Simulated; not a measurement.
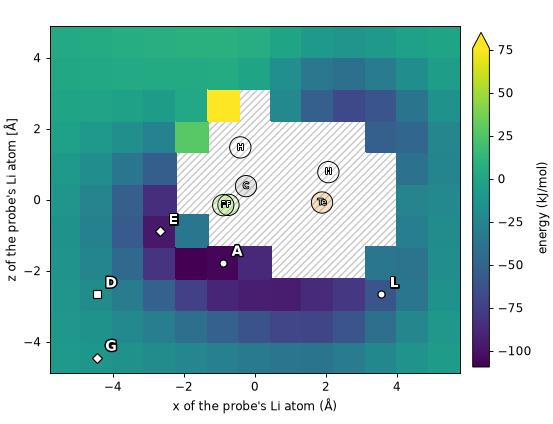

CH₂F₂Te (SMILES FC(F)[TeH]) with the probe Li+. The probe is moved over the plane through the molecule's long axis and the normal of its main plane. Coordinates scanned: (1) x of the probe's Li atom; (2) z of the probe's Li atom. Nothing is relaxed (molecule and probe rigid). Grid: 13 × 11 points. At 29 points there is no value (left out of the scan, as a rule where atoms come close). Energies are in kJ/mol, from molecule and probe far apart, each relaxed in its own basis (no counterpoise correction). Theory: RKS PBE0-D4/def2-SVP.

The picture shows one coloured cell a grid point, labelled circles for the molecule's atoms, projected on the plane, one colour for all values above the top of the scale, hatched blanks where no value was computed, lettered points.

> Is L the lowest point of the computed grid?

No. L lies 48 kJ/mol above the lowest grid point, which is at x of the probe's Li atom = −1.78 Å, z of the probe's Li atom = −1.78 Å [nearest 1 F at 2.13 Å].

> Rank the lettered points by energy, lowest first.

A (−107 kJ/mol), E (−98 kJ/mol), L (−61 kJ/mol), D (−20 kJ/mol), G (−12 kJ/mol).

Cost: the run behind this (7 atoms in its input) took 7.4 min on one thread of Intel Xeon Platinum 8488C (Sapphire Rapids). The command was `dft run input.yaml --threads 1 --pin off --max-ram 2560MiB --backend cpu --events-out ev --progress --plain --runs-dir out`. The host was shared with other jobs. The program was a development build.
